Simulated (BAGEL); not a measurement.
# CH5O+ (SMILES C[OH2+]) at HF/def2-TZVP (density fitting with qzvpp-jkfit)

Aim: the energy change on altering one bond length of CH5O+ at HF/def2-TZVP (density fitting with qzvpp-jkfit), from 2 runs. 

Program for the calculation: BAGEL 1.2.2.

## (1) The system as given

CH5O+: 7 atoms, total charge +1, spin state singlet. SMILES: `C[OH2+]`. The shape is that of a PBE0-D4/def2-TZVP optimisation.

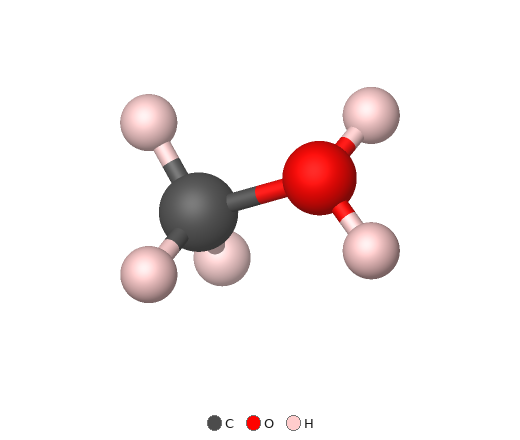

The structure, seen from a chosen angle (carbon dark grey, oxygen red, hydrogen pink).

## (2) A single-point energy at HF/def2-TZVP (density fitting with qzvpp-jkfit)

job.json reads:

```json
{ "bagel" : [

{
  "title" : "molecule",
  "basis" : "def2-tzvp.json",
  "df_basis" : "qzvpp-jkfit",
  "angstrom" : true,
  "geometry" : [
    { "atom" : "C", "xyz" : [   -0.310200,   -0.443600,   -0.333100 ] },
    { "atom" : "O", "xyz" : [    0.309300,    0.508700,    0.643200 ] },
    { "atom" : "H", "xyz" : [   -0.013400,   -1.429700,    0.011600 ] },
    { "atom" : "H", "xyz" : [   -1.380700,   -0.292600,   -0.230000 ] },
    { "atom" : "H", "xyz" : [    0.059900,   -0.210100,   -1.328200 ] },
    { "atom" : "H", "xyz" : [    0.058900,    1.440400,    0.510200 ] },
    { "atom" : "H", "xyz" : [    1.276200,    0.426900,    0.726300 ] }
  ]
},
{ "title" : "hf", "charge" : 1 },
{ "title" : "print", "file" : "orbitals.molden", "orbitals" : true }

]}
```

The basis set def2-TZVP is read from a file made from the Basis Set Exchange's data (not shown).

On the command line:

```sh
$ BAGEL_NUM_THREADS=1 BAGEL job.json > job.out
```

Standard output:

```text
* using 1 threads per process

  ===============================================================
  ===============================================================

  *** Geometry ***

  { "atom" : "C", "xyz" : [     -0.586193,     -0.838283,     -0.629468 ] },
  { "atom" : "O", "xyz" : [      0.584492,      0.961304,      1.215472 ] },
  { "atom" : "H", "xyz" : [     -0.025322,     -2.701741,      0.021921 ] },
  { "atom" : "H", "xyz" : [     -2.609145,     -0.552934,     -0.434637 ] },
  { "atom" : "H", "xyz" : [      0.113195,     -0.397031,     -2.509934 ] },
  { "atom" : "H", "xyz" : [      0.111305,      2.721962,      0.964138 ] },
  { "atom" : "H", "xyz" : [      2.411668,      0.806724,      1.372508 ] },

  Number of auxiliary basis functions:      242

  Since a DF basis is specified, we compute 2- and 3-index integrals:
    o Being stored without compression. Storage requirement is 0.016 GB

  Number of basis functions:       92
  Number of electrons      :       19

    * METHOD: MOLECULE                             0.08

  *** RHF ***

  === Nuclear Repulsion ===
    46.0000437565

      * DIIS with orbital gradients will be used.

  === RHF iteration (def2-tzvp.json) ===
      0       -115.28325380          0.02132240           0.01
      1       -115.37151939          0.01105134           0.01
      2       -115.39673051          0.00222263           0.01
      3       -115.39808441          0.00035883           0.01
      4       -115.39812464          0.00010538           0.01
      5       -115.39812876          0.00002012           0.01
      6       -115.39812899          0.00000495           0.01
      7       -115.39812900          0.00000133           0.01
      8       -115.39812900          0.00000041           0.01
      9       -115.39812900          0.00000017           0.01
     10       -115.39812900          0.00000005           0.01
     11       -115.39812900          0.00000001           0.01
     12       -115.39812900          0.00000000           0.01
    * SCF iteration converged.

    * Permanent dipole moment:
           (   -0.487114,    -0.569184,     0.074254) a.u.

    * METHOD: HF                                   0.25

    * METHOD: PRINT                                0.02

  ===============================================================
```

Run time: 0.48 s. Hardware: 1 thread of Arm Neoverse V1, shared host.

## (3) The distorted shape at the same level

calc.json reads:

```json
{ "bagel": [

{
  "title": "molecule",
  "basis": "def2-tzvp.json",
  "df_basis": "qzvpp-jkfit",
  "angstrom": "true",
  "geometry": [
    { "atom": "C", "xyz": [      -0.793691,      -0.402697,      -0.374654 ] },
    { "atom": "O", "xyz": [      -0.174191,       0.549603,       0.601646 ] },
    { "atom": "H", "xyz": [      -0.496891,      -1.388797,      -0.029954 ] },
    { "atom": "H", "xyz": [      -1.864191,      -0.251697,      -0.271554 ] },
    { "atom": "H", "xyz": [      -0.423591,      -0.169197,      -1.369754 ] },
    { "atom": "H", "xyz": [      -0.424591,       1.481303,       0.468646 ] },
    { "atom": "H", "xyz": [       1.276200,       0.426900,       0.726300 ] }
  ]
},

{
  "title": "hf",
  "charge": 1
},

{
  "title": "print",
  "file": "orbitals.molden",
  "orbitals": "true"
}

]}
```

The basis set def2-TZVP is read from a file made from the Basis Set Exchange's data (not shown).

On the command line:

```sh
$ BAGEL_NUM_THREADS=1 BAGEL calc.json > calc.out
```

Standard output:

```text
* using 1 threads per process

  ===============================================================
  ===============================================================

  *** Geometry ***

  { "atom" : "C", "xyz" : [     -1.499859,     -0.760987,     -0.707993 ] },
  { "atom" : "O", "xyz" : [     -0.329173,      1.038599,      1.136946 ] },
  { "atom" : "H", "xyz" : [     -0.938988,     -2.624446,     -0.056605 ] },
  { "atom" : "H", "xyz" : [     -3.522810,     -0.475638,     -0.513163 ] },
  { "atom" : "H", "xyz" : [     -0.800471,     -0.319736,     -2.588460 ] },
  { "atom" : "H", "xyz" : [     -0.802361,      2.799257,      0.885613 ] },
  { "atom" : "H", "xyz" : [      2.411668,      0.806724,      1.372508 ] },

  Number of auxiliary basis functions:      242

  Since a DF basis is specified, we compute 2- and 3-index integrals:
    o Being stored without compression. Storage requirement is 0.016 GB

  Number of basis functions:       92
  Number of electrons      :       19

    * METHOD: MOLECULE                             0.08

  *** RHF ***

  === Nuclear Repulsion ===
    44.1744172545

      * DIIS with orbital gradients will be used.

  === RHF iteration (def2-tzvp.json) ===
      0       -115.16131214          0.02224625           0.01
      1       -115.24926992          0.01480449           0.01
      2       -115.29765532          0.00239131           0.01
      3       -115.29971840          0.00056872           0.01
      4       -115.29985667          0.00017632           0.01
      5       -115.29987687          0.00004715           0.01
      6       -115.29987873          0.00001034           0.01
      7       -115.29987881          0.00000294           0.01
      8       -115.29987881          0.00000104           0.01
      9       -115.29987881          0.00000061           0.01
     10       -115.29987881          0.00000023           0.01
     11       -115.29987881          0.00000007           0.01
     12       -115.29987881          0.00000003           0.01
     13       -115.29987881          0.00000001           0.01
    * SCF iteration converged.

    * Permanent dipole moment:
           (   -1.067213,    -0.549128,    -0.031734) a.u.

    * METHOD: HF                                   0.27

    * METHOD: PRINT                                0.02

  ===============================================================
```

Run time: 0.5 s. Hardware: 1 thread of Arm Neoverse V1, shared host.

## (4) Outcome

Level: HF/def2-TZVP (density fitting with qzvpp-jkfit).

| quantity | value |
| --- | --- |
| first shape: total energy | -115.39813 Eh |
| first shape: HOMO energy | -21.53 eV |
| first shape: LUMO energy | -3.09 eV |
| first shape: HOMO–LUMO gap | 18.43 eV |
| distorted shape: total energy | -115.29988 Eh |
| distorted shape: HOMO energy | -20.69 eV |
| distorted shape: LUMO energy | -5.81 eV |
| distorted shape: HOMO–LUMO gap | 14.88 eV |
| energy change with the O2–H7 bond stretched from 0.974 to 1.461 Å | 2.674 eV |

What this shows: One bond (distorted shape) is far stretched, which a spin-restricted single reference describes badly; a broken-symmetry solution may lie lower. With the O2–H7 bond stretched from 0.974 to 1.461 Å the energy rises by 2.67 eV (258 kJ/mol). The first shape isn't relaxed at this level, so the change isn't measured from a minimum. A restricted reference can't describe the breaking bond well at this length.
